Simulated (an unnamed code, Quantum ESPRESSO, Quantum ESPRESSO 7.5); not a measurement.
## Band line-up of the CuI/GaSb(110) superlattice, 5 + 5 layers, a = 6.027 Å

Wanted: the band alignment of the CuI/GaSb(110) superlattice, 5 + 5 layers, a = 6.027 Å.

Program: Quantum ESPRESSO 7.5. Level of theory: plane-wave DFT, LDA, GBRV ultrasoft pseudopotentials (cross-check by the unnamed code with PAW datasets). Results are calculated unless marked as measured.

## (1) Set-up

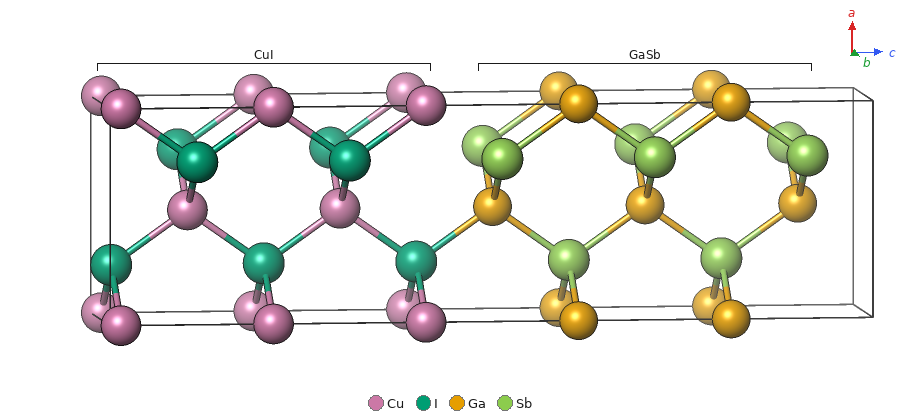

Start, viewed from the side, with the c axis across the page; copper pink, iodine teal, gallium orange, antimony green. Some periodic images of atoms are drawn too.

The cell holds 20 atoms: 5 Cu, 5 I, 5 Ga and 5 Sb. Cell: a = 6.027 Å, b = 4.262 Å, c = 21.309 Å, α = 90.0°, β = 90.0°, γ = 90.0°. Regions: CuI, 10 atoms (5 Cu and 5 I); GaSb, 10 atoms (5 Ga and 5 Sb). The structure's axis is c.

## (2) The superlattice in the unnamed code, atoms held

The atoms stay on the ideal cubic sites, so that each half of the superlattice is the very crystal whose bulk edges are computed below.

input.yaml reads:

```yaml
crystal:
  lattice:
    - [6.027, 0.0, 0.0]
    - [0.0, 4.2617325702, 0.0]
    - [0.0, 0.0, 21.3086628511]
  atoms:
    - { symbol: Cu, position: [0.0, 0.0, 0.0] }
    - { symbol: I, position: [0.25, 0.5, 0.0] }
    - { symbol: Cu, position: [0.5, 0.5, 0.1] }
    - { symbol: I, position: [0.75, 0.0, 0.1] }
    - { symbol: Cu, position: [0.0, 0.0, 0.2] }
    - { symbol: I, position: [0.25, 0.5, 0.2] }
    - { symbol: Cu, position: [0.5, 0.5, 0.3] }
    - { symbol: I, position: [0.75, 0.0, 0.3] }
    - { symbol: Cu, position: [0.0, 0.0, 0.4] }
    - { symbol: I, position: [0.25, 0.5, 0.4] }
    - { symbol: Ga, position: [0.5, 0.5, 0.5] }
    - { symbol: Sb, position: [0.75, 0.0, 0.5] }
    - { symbol: Ga, position: [0.0, 0.0, 0.6] }
    - { symbol: Sb, position: [0.25, 0.5, 0.6] }
    - { symbol: Ga, position: [0.5, 0.5, 0.7] }
    - { symbol: Sb, position: [0.75, 0.0, 0.7] }
    - { symbol: Ga, position: [0.0, 0.0, 0.8] }
    - { symbol: Sb, position: [0.25, 0.5, 0.8] }
    - { symbol: Ga, position: [0.5, 0.5, 0.9] }
    - { symbol: Sb, position: [0.75, 0.0, 0.9] }
kpoints:
  mp_grid: { grid: [6, 8, 1] }
hamiltonian:
  xc: lda
scf:
  occupations: { method: fermi_dirac, width: 0.02 }
  convergence: { dr2_threshold: 1.0e-08 }
output:
  eigenvalues: true
  write_potential: true
  write_density: true
  volumetric_format: npy
checkpoint:
  write: relax.run
  compress: false
  write_wavefunctions: false
```

Launch:

```
> dft run input.yaml --threads 4 --pin off --max-ram 16384MiB --backend cpu --events-out ev --progress --plain --runs-dir out
```

Numbers of over 12 decimals in the logs are rounded to 6 here.

Log:

```text
Engine: dft, aarch64-unknown-linux-gnu
Pseudopotentials: kind: paw
Pseudopotential: Cu, paw, valence charge 19, recommended cutoff 420 eV (normal), Cu.paw
Pseudopotential: I, paw, valence charge 17, recommended cutoff 420 eV (normal), I.paw
Pseudopotential: Ga, paw, valence charge 13, recommended cutoff 420 eV (normal), Ga.paw
Pseudopotential: Sb, paw, valence charge 15, recommended cutoff 420 eV (normal), Sb.paw
Functional definition: SPW92
  exchange = slater_x
  correlation = pw_c
Crystal: 20 atoms, lattice volume = 547.323 Å³
Basis set: ecut = 420 eV, 10701 PW (Γ)
Bands: 192, of which v1, the nominal top of the filled ones, is band 160 counted from 1 (159 counted from 0)
Symmetry: 4 space group operations
Space group: Pmm2 (ITA 25), of the structure as read, at distance tolerance 8.2e-5 Å
k-points: 20 of 48 (time reversal used)
Non-local potential: Cu, projectors of the file, l = 0: 3, l = 1: 2, l = 2: 3, l = 3: 1
Non-local potential: I, projectors of the file, l = 0: 2, l = 1: 2, l = 2: 2, l = 3: 2
Non-local potential: Ga, projectors of the file, l = 0: 2, l = 1: 2, l = 2: 3, l = 3: 1
Non-local potential: Sb, projectors of the file, l = 0: 2, l = 1: 2, l = 2: 2, l = 3: 2
PAW form: soft (Blöchl's): semilocal exchange-correlation on the pseudo side does not see the compensation charge
PAW frozen core: Cu, regenerated for the run's functional, and the local potential with it (the file was generated under x = pbe(κ = 0.804, μ = 0.219515), c = pbe(β = 0.066725))
PAW frozen core: I, regenerated for the run's functional, and the local potential with it (the file was generated under x = pbe(κ = 0.804, μ = 0.219515), c = pbe(β = 0.066725))
PAW frozen core: Ga, regenerated for the run's functional, and the local potential with it (the file was generated under x = pbe(κ = 0.804, μ = 0.219515), c = pbe(β = 0.066725))
PAW frozen core: Sb, regenerated for the run's functional, and the local potential with it (the file was generated under x = pbe(κ = 0.804, μ = 0.219515), c = pbe(β = 0.066725))
PAW one-centre angular grid: Cu, 590 points (default); XC on 64 Gauss nodes
PAW one-centre angular grid: I, 590 points (default); XC on 64 Gauss nodes
PAW one-centre angular grid: Ga, 590 points (default); XC on 64 Gauss nodes
PAW one-centre angular grid: Sb, 590 points (default); XC on 64 Gauss nodes
Initial density: superposition of atomic densities (neutral atoms: chi_scale 0, normalization atom), corrected by the library's trained network
Initial wavefunctions: pseudopotential atomic-orbital guess
Functional: x = slater, c = lda
SCF iter   1: F=—  HF=-119773.156490 eV  |F-HF|=—  |Δ(HF+E_count)|=         —  Δρ=9.02e-3  dr2=2.00e-1  ethr=1.77e-3  ⟨swp⟩=6.8  Hψ=15134  notcnv=0  defer=80
preconditioner: auto → Resta (q_TF=auto, 2.495 Å⁻¹)  ε∞=4.6  [insulator: Δε(μ)=0.252 eV  Ē_g=11.252 eV  σ=0.020 eV  W_gap=1.00  n_scr=134 (ndim 8)  ℏωp=21.3 eV  f_vac=0.124  D(μ)=0.01/eV (n_scr^D=0)  ε∞_Penn≈4.6]
SCF iter   2: F=—  HF=-119773.143272 eV  |F-HF|=—  |Δ(HF+E_count)|=   1.32e-2  Δρ=6.14e-3  dr2=1.43e-1  ethr=6.25e-5  ⟨swp⟩=2.1  Hψ=7742  notcnv=0  defer=521
SCF iter   3: F=—  HF=-119773.106529 eV  |F-HF|=—  |Δ(HF+E_count)|=   3.67e-2  Δρ=2.72e-3  dr2=1.77e-2  ethr=4.47e-5  ⟨swp⟩=2.4  Hψ=6971  notcnv=0  defer=521
SCF iter   4: F=—  HF=-119773.103742 eV  |F-HF|=—  |Δ(HF+E_count)|=   2.79e-3  Δρ=8.35e-4  dr2=2.36e-3  ethr=5.53e-6  ⟨swp⟩=2.1  Hψ=4553  notcnv=0  defer=521
SCF iter   5: F=—  HF=-119773.103625 eV  |F-HF|=—  |Δ(HF+E_count)|=   1.17e-4  Δρ=5.15e-4  dr2=1.01e-3  ethr=7.37e-7  ⟨swp⟩=2.0  Hψ=6526  notcnv=0  defer=521
SCF iter   6: F=—  HF=-119773.103472 eV  |F-HF|=—  |Δ(HF+E_count)|=   1.53e-4  Δρ=1.14e-4  dr2=9.63e-5  ethr=3.16e-7  ⟨swp⟩=2.0  Hψ=6143  notcnv=0  defer=521
SCF iter   7: F=—  HF=-119773.103494 eV  |F-HF|=—  |Δ(HF+E_count)|=   2.23e-5  Δρ=5.74e-5  dr2=2.45e-5  ethr=3.01e-8  ⟨swp⟩=2.0  Hψ=4321  notcnv=0  defer=521
SCF iter   8: F=—  HF=-119773.103488 eV  |F-HF|=—  |Δ(HF+E_count)|=   6.35e-6  Δρ=4.61e-5  dr2=8.86e-6  ethr=7.64e-9  ⟨swp⟩=2.0  Hψ=5453  notcnv=0  defer=521
SCF iter   9: F=—  HF=-119773.103487 eV  |F-HF|=—  |Δ(HF+E_count)|=   7.45e-7  Δρ=2.50e-5  dr2=2.40e-6  ethr=2.77e-9  ⟨swp⟩=2.0  Hψ=6545  notcnv=0  defer=521
SCF iter  10: F=—  HF=-119773.103487 eV  |F-HF|=—  |Δ(HF+E_count)|=   4.18e-7  Δρ=6.17e-6  dr2=2.55e-7  ethr=7.49e-10  ⟨swp⟩=2.0  Hψ=6581  notcnv=0  defer=521
SCF iter  11: F=—  HF=-119773.103487 eV  |F-HF|=—  |Δ(HF+E_count)|=   4.68e-8  Δρ=2.91e-6  dr2=6.39e-8  ethr=7.97e-11  ⟨swp⟩=2.0  Hψ=4970  notcnv=0  defer=521
SCF iter  12: F=—  HF=-119773.103487 eV  |F-HF|=—  |Δ(HF+E_count)|=   9.88e-9  Δρ=2.98e-6  dr2=3.18e-8  ethr=2.00e-11  ⟨swp⟩=2.0  Hψ=6519  notcnv=0  defer=521
SCF iter  13: F=-119773.103487 eV  HF=-119773.103487 eV  |F-HF|=1.64e-9  |Δ(HF+E_count)|=   5.84e-9  Δρ=9.50e-7  dr2=3.48e-9  ethr=3.13e-12  ⟨swp⟩=9.3  Hψ=18596  notcnv=0
SCF 1 converged in 13 iterations: F = -119773.103487 eV  dr2 = 3.48e-9
  greatest PAW one-centre occupation: 1.000 electrons in one spin orbital (limit 2), on the Cu atom at site 4 (counted from 0), in its partial waves of l = 0
SCF converged after 13 iterations
Free energy (F): -119773.103487 eV
Harris-Foulkes:  -119773.103487 eV  (|F-HF|=1.64e-9)
Internal energy: -119773.103470 eV  (E = F + TS)
E sigma→0 (E₀):  -119773.103479 eV
Entropy (-TS):   -0.000017 eV (-0.001 meV/atom)
Fermi energy:    8.412370 eV
--- Per-component energies (eV) ---
  E_band       = -5651.040711
  E_kinetic    = 4084.753453
  E_local      = -62470.507987  (includes V_loc(G=0)·N_el)
  E_nonlocal   = 5570.388047
  E_hartree    = 29083.117235
  E_xc         = -2107.925026
  E_vxc        = -1991.161006  (∫ρ·V_xc dr)
  E_paw        = -63020.694316  (= ΣΔE_a)
  E_vpaw       = -9010.735862  (= ΣTr[D̂ρ^β])
  E_aug_tail   = 0.000518  (compensation charges beyond the density's cutoff)
  E_ewald      = -30929.826287
  E_core_change = 17.590893  (= ΣΔE_core)
  E_smearing   = -0.000017  (= −TS)
  E_closure    = 0.000000  (closes the sum)
  Σ components = -119773.103487   (vs F -119773.103487, Δ=0.00e0)
--- Band table (eV; the first three rows and the last of 20) ---
  k-point 0: bands = [... 156 lower, 7.9743, 7.9941, 8.1221, 8.2797, 8.5451, 9.4138, 9.7458, 9.7638, ... 28 higher]
  k-point 1: bands = [... 156 lower, 7.2559, 7.3433, 7.8506, 8.1177, 9.1281, 9.9034, 10.1532, 10.2212, ... 28 higher]
  k-point 2: bands = [... 156 lower, 6.8278, 6.8504, 7.2966, 7.9656, 9.3657, 9.6562, 9.9577, 10.2962, ... 28 higher]
  k-point 19: bands = [... 156 lower, 6.8744, 6.8980, 7.2741, 7.5631, 8.6760, 9.4391, 9.9867, 10.4391, ... 28 higher]
```

The job ended after 2.3 min (4 threads of Arm Neoverse V1, shared host; peak memory 3.1 GiB).

This step gave:

| Quantity | Value |
| --- | --- |
| free energy | -119773.1035 eV |
| Fermi energy | 8.412 eV |
| gap by band count | 0.2654 eV |
| symmetry operations | 4 |

(Continued in part 2 of 8.)

[Logs are printed without paths, hosts, clocks, repeated set-up lines and the standing remarks that a program may print on its own settings, such as how far it seeks lower states.]

[Hosts, paths, dates, database ids (printed as entryN), source tags and the programs' standing remarks are cut or masked in the printed files.]

[Maps of the electrostatic potential energy from the unnamed code leave out the sawtooth potential of an applied field or a dipole correction, so their vacuum need not be flat; planar profiles and work functions include it.]
